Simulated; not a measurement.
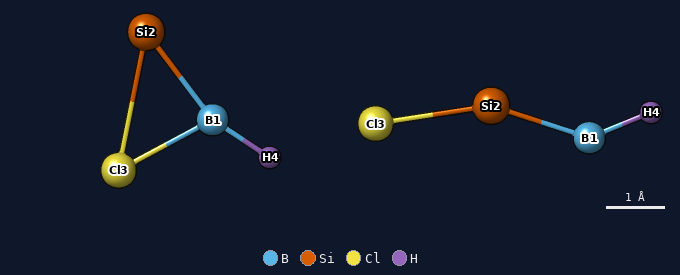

Two geometries of BSiHCl (multiplicity 2), drawn at one scale. One is the start of a relaxation, the other its converged end. A ball-and-stick model, seen face on.

The calculation used an electronic-structure code, UKS PBE0-D4/def2-TZVP. (force threshold 0.005 eV/Å; at most 200 steps)

### Which one is relaxed?

The left one is the relaxed one. The atom that moves furthest after the best rigid fit is Cl3 (1.65 Å). Largest moves by element: Cl 1.65 Å, Si 1.29 Å, H 1.06 Å, B 0.71 Å. Some distances before and after: B1–Cl3 3.715 → 1.855 Å, Si2–Cl3 2.031 → 2.453 Å, B1–Si2 1.788 → 1.910 Å, B1–H4 1.157 → 1.185 Å. New bonds form, among them: B1–Cl3 (3.71 → 1.86 Å). Among the angles between lasting bonds that change: B1–Si2–Cl3 153.2° → 48.4°, Si2–B1–H4 139.7° → 160.5°. Over 19 geometry steps the energy falls by 29.1 kcal/mol. The largest force component goes from 1.4 to 0.00065 eV/Å.

The PBE0-D4/def2-TZVP relaxation behind this (4 atoms in its input) took 72 s of wall time on 2 threads of Arm Neoverse V1. Launch command: `dft run in.yaml --threads 2 --pin off --events-out ev --progress --plain --max-ram 4352MiB`. The host was shared, and the program was a development build.
